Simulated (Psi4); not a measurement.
# HfCl4 (hafnium tetrachloride): TPSSh/def2-SVP (core potential)

Aim: the vertical ionisation energy of HfCl4 (hafnium tetrachloride) at TPSSh/def2-SVP (core potential), from 2 runs. 

The results are computed with Psi4 1.11.

1 further run of the same task is left out (set aside as unsound or not needed). Runs told in other sessions of the task aren't counted.

## 1. Starting point

HfCl4: 5 atoms, total charge 0, spin state singlet. As SMILES, `[Cl][Hf]([Cl])([Cl])[Cl]`. The coordinates come from a PBE0-D4/def2-TZVP relaxation.

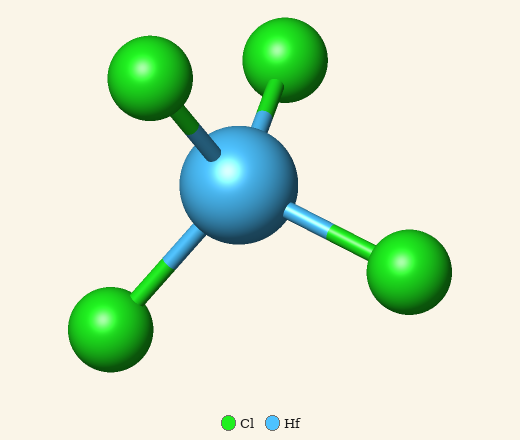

The structure, seen from a chosen angle (chlorine green, hafnium blue).

## 2. A single-point energy at TPSSh/def2-SVP (core potential)

File cl4hf.xyz:

```xyz
5
Cl4Hf
Cl    -0.049920    -0.218520     2.307050
Hf     0.000120    -0.000030     0.000030
Cl     1.506260    -1.521760    -0.888040
Cl    -2.112190    -0.411630    -0.860750
Cl     0.655730     2.151940    -0.558290
```

File calc.py:

```python
import psi4

psi4.set_memory(2200000000)
psi4.set_num_threads(1)
psi4.set_output_file('psi4.out', False)

with open('cl4hf.xyz') as f:
    atoms = ''.join(f.readlines()[2:])
geom = psi4.geometry('0 1\n' + atoms + 'symmetry c1')

psi4.set_options({
    'basis': 'def2-SVP',
    'reference': 'rks',
    'puream': True,
    'e_convergence': 1e-09,
    'd_convergence': 1e-08,
    'scf_type': 'pk',
    'dft_radial_points': 99,
    'dft_spherical_points': 590,
})

e_tot, wfn = psi4.energy('tpssh', return_wfn=True)
psi4.oeprop(wfn, 'MAYER_INDICES', 'WIBERG_LOWDIN_INDICES', 'LOWDIN_CHARGES')
print(f'tpssh energy: {e_tot:.10f} Eh')
```

Launch:

```bash
python calc.py
```

psi4.out:

```text
[...]
    !!!  WARNING: ECP capability is in beta. Please check occupations closely.  !!!
[...]
  Running in c1 symmetry.
[...]
  Nuclear repulsion =  428.719924123806209
[...]
  Multiplicity = 1
[...]
  Nalpha       = 40
  Nbeta        = 40
[...]
    Number of basis functions: 104
[...]
   @RKS iter   1: -1888.54873064491358   -2.99746e-01   3.89658e-03 DIIS/ADIIS
[...]
   @RKS iter  11: -1888.62862968886770   -1.13687e-12   3.34046e-09 DIIS
[...]
    Orbital Energies [Eh]
    ---------------------
    Doubly Occupied:
       1A   -101.374594     2A   -101.374558     3A   -101.374554
       4A   -101.374550     5A     -9.401875     6A     -9.401859
       7A     -9.401853     8A     -9.401850     9A     -7.152069
      10A     -7.152053    11A     -7.152050    12A     -7.152044
      13A     -7.149711    14A     -7.149710    15A     -7.149695
      16A     -7.149693    17A     -7.149690    18A     -7.149678
      19A     -7.149675    20A     -7.149673    21A     -2.516216
      22A     -1.371186    23A     -1.371183    24A     -1.371181
      25A     -0.817050    26A     -0.803961    27A     -0.803954
      28A     -0.803949    29A     -0.407685    30A     -0.385654
      31A     -0.385648    32A     -0.385644    33A     -0.370752
      34A     -0.370752    35A     -0.351612    36A     -0.351608
[...]
  @RKS Final Energy: -1888.62862968886770
   => Energetics <=
    Nuclear Repulsion Energy =            428.7199241238062086
    One-Electron Energy =               -3475.2793960587337097
    Two-Electron Energy =                1265.4476650662170414
    DFT Exchange-Correlation Energy =    -107.5168228201573299
    Empirical Dispersion Energy =           0.0000000000000000
    VV10 Nonlocal Energy =                  0.0000000000000000
    Total Energy =                      -1888.6286296888677043
[...]
 Multipole Moments:
 ------------------------------------------------------------------------------------
     Multipole            Electronic (a.u.)      Nuclear  (a.u.)        Total (a.u.)
 ------------------------------------------------------------------------------------
 L = 1.  Multiply by 2.5417464519 to convert [e a0] to [Debye]
 Dipole X            :          0.0094746           -0.0093575            0.0001171
 Dipole Y            :         -0.0023612            0.0023394           -0.0000218
 Dipole Z            :          0.0023761           -0.0023394            0.0000367
 Magnitude           :                                                    0.0001247
[...]
```

Standard output:

```text
tpssh energy: -1888.6286296889 Eh
```

Run time: 33 s. Hardware: 1 thread of Intel Xeon Platinum 8375C at 2.90GHz (Ice Lake), shared host; peak memory 1.1 GiB.

## 3. The doublet cation: energy and gradient at UTPSSh/def2-SVP (core potential)

File run_ase.py:

```python
import numpy as np
from ase.calculators.psi4 import Psi4
from ase import Atoms

mol = Atoms(['Cl', 'Hf', 'Cl', 'Cl', 'Cl'], positions=[
    [-0.049920, -0.218520, 2.307050],
    [0.000120, -0.000030, 0.000030],
    [1.506260, -1.521760, -0.888040],
    [-2.112190, -0.411630, -0.860750],
    [0.655730, 2.151940, -0.558290],
])
calc = Psi4(atoms=mol, method='tpssh', basis='def2-SVP', memory='2200MB', num_threads=1, charge=1, multiplicity=2, label='calc', reference='uks')
calc.psi4.set_options({'puream': True, 'e_convergence': 1e-09, 'd_convergence': 1e-08, 'scf_type': 'pk', 'dft_radial_points': 99, 'dft_spherical_points': 590, 'maxiter': 100})
mol.calc = calc

forces = mol.get_forces()
print(f'energy: {mol.get_potential_energy():.6f} eV')
print('forces / eV A^-1')
print(np.round(forces, 5))
```

Launch:

```bash
python run_ase.py
```

calc.dat:

```text
[...]
    !!!  WARNING: ECP capability is in beta. Please check occupations closely.  !!!
[...]
  Running in c1 symmetry.
[...]
  Nuclear repulsion =  428.719924123806209
[...]
  Multiplicity = 2
[...]
  Nalpha       = 40
  Nbeta        = 39
[...]
    Number of basis functions: 104
[...]
   @UKS iter   1: -1888.13603341557587    1.12951e-01   3.23293e-03 ADIIS/DIIS
[...]
   @UKS iter  28: -1888.21028522194342   -1.45519e-11   6.87874e-09 DIIS
[...]
   @S^2 Observed:                7.554554689E-01
[...]
    Orbital Energies [Eh]
    ---------------------
    Alpha Occupied:
       1A   -101.591542     2A   -101.591505     3A   -101.591502
       4A   -101.591499     5A     -9.617888     6A     -9.617871
       7A     -9.617868     8A     -9.617866     9A     -7.370292
      10A     -7.370271    11A     -7.370271    12A     -7.370259
      13A     -7.366651    14A     -7.366634    15A     -7.366633
      16A     -7.366629    17A     -7.363942    18A     -7.363926
      19A     -7.363914    20A     -7.363911    21A     -2.713732
      22A     -1.569176    23A     -1.569169    24A     -1.569167
      25A     -1.028280    26A     -1.015376    27A     -1.015372
      28A     -1.015328    29A     -0.606889    30A     -0.587230
      31A     -0.587227    32A     -0.585692    33A     -0.582365
      34A     -0.569215    35A     -0.560650    36A     -0.560648
[...]
  @UKS Final Energy: -1888.21028522194342
   => Energetics <=
    Nuclear Repulsion Energy =            428.7199241238062086
    One-Electron Energy =               -3458.5865774526591849
    Two-Electron Energy =                1248.8363753200485462
    DFT Exchange-Correlation Energy =    -107.1800072131391346
    Empirical Dispersion Energy =           0.0000000000000000
    VV10 Nonlocal Energy =                  0.0000000000000000
    Total Energy =                      -1888.2102852219434226
  UHF NO Occupations:
  HONO-2 :   38  A 1.9995102
  HONO-1 :   39  A 1.9986191
[...]
 Multipole Moments:
 ------------------------------------------------------------------------------------
     Multipole            Electronic (a.u.)      Nuclear  (a.u.)        Total (a.u.)
 ------------------------------------------------------------------------------------
 L = 1.  Multiply by 2.5417464519 to convert [e a0] to [Debye]
 Dipole X            :          0.0095324           -0.0093575            0.0001749
 Dipole Y            :         -0.0023785            0.0023394           -0.0000392
 Dipole Z            :          0.0023980           -0.0023394            0.0000586
 Magnitude           :                                                    0.0001886
[...]
  -Total Gradient:
     Atom            X                  Y                   Z
    ------   -----------------  -----------------  -----------------
       1       -0.001237683705     0.000772332285    -0.011779849574
       2       -0.000018038342     0.000006003324    -0.000003896822
       3       -0.006838121980     0.008876888220     0.003890904313
       4        0.010225827212     0.001856287504     0.005778037193
       5       -0.002170512798    -0.011495972334     0.002108237878
[...]
```

Standard output:

```text
energy: -51380.818966 eV
forces / eV A^-1
[[ 6.3640e-02 -3.9710e-02  6.0574e-01]
 [ 9.3000e-04 -3.1000e-04  2.0000e-04]
 [ 3.5163e-01 -4.5647e-01 -2.0008e-01]
 [-5.2583e-01 -9.5450e-02 -2.9712e-01]
 [ 1.1161e-01  5.9115e-01 -1.0841e-01]]
```

Run time: 2.1 min. Hardware: 1 thread of Intel Xeon Platinum 8375C at 2.90GHz (Ice Lake), shared host; peak memory 1.1 GiB.

## 4. What came out

At TPSSh/def2-SVP (core potential):

| quantity | value |
| --- | --- |
| singlet HfCl4: total energy | -1888.62863 Eh |
| singlet HfCl4: dipole moment | 0.00 D |
| singlet HfCl4: HOMO energy | -9.06 eV |
| singlet HfCl4: LUMO energy | -2.60 eV |
| singlet HfCl4: HOMO–LUMO gap | 6.46 eV |
| doublet cation: total energy | -1888.21029 Eh |
| doublet cation: HOMO energy (highest over α and β) | -14.27 eV |
| doublet cation: LUMO energy (lowest over α and β) | -13.71 eV |
| doublet cation: ⟨S²⟩ | 0.755 |
| doublet cation: largest force on an atom | 0.611 eV/Å |
| vertical ionisation energy (to the doublet cation) | 11.384 eV |

What this shows: Removing an electron at fixed nuclei costs 11.38 eV (263 kcal/mol). −ε(HOMO) before ionisation, 9.06 eV, is 2.33 eV below this ionisation energy.
